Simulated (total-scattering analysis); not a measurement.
# The surroundings of an atom in liquid TiO₂

Liquid TiO₂ at 2300 K, in a periodic box of 123 atoms; ab initio molecular dynamics, DFT, PBE, plane waves, PAW, Langevin thermostat, no spin, fixed volume, run in the unnamed code. The density is 3.20 g/cm³, the mean pressure 2.6 GPa. All curves are averages over 2.9 ps. Such a short run of a small cell gives bond lengths well, but not slow rearrangements or the number of rare bonds. It starts from the last frame of a classical run.

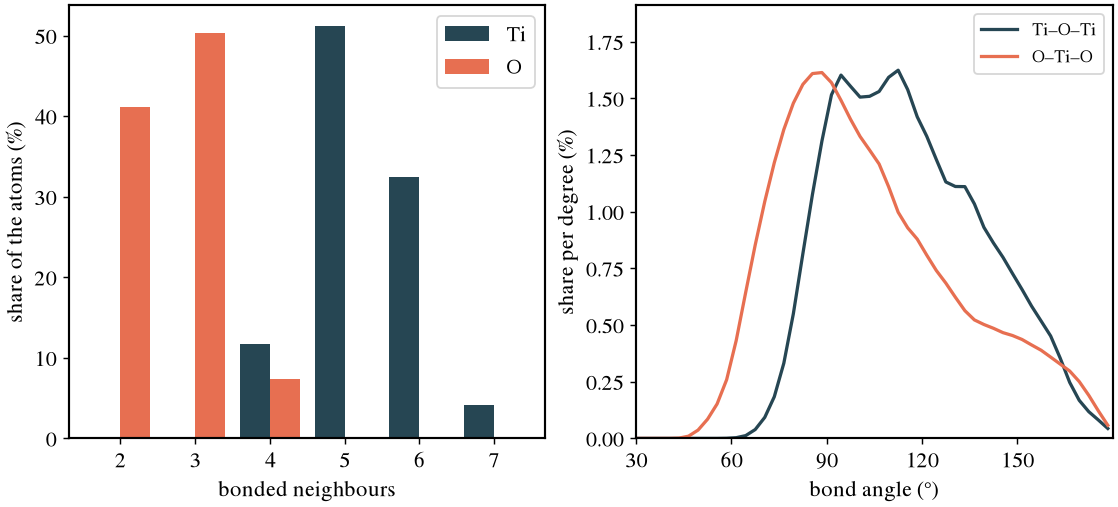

Two atoms count as bonded up to 2.82 Å for Ti–O, the first minimum of their pair function; no other pairs are counted. 51 % of the Ti atoms have five neighbours (5.29 on average). 50 % of the O atoms have three neighbours (2.65 on average). The Ti–O–Ti angle spreads widely and is most common between 92° and 122°. The O–Ti–O angle spreads widely and is most common between 76° and 100°.

Unless a measurement is named, the values are calculated.

Measured cost: 34 min on 1 × NVIDIA GB200 (shared by up to 3 runs) with 16 threads of Arm Neoverse V2, shared host (unnamed code, dynamics of 2554 steps, PBE, TiO2, 123 atoms, k-mesh 1×1×1, cutoff 420 eV).
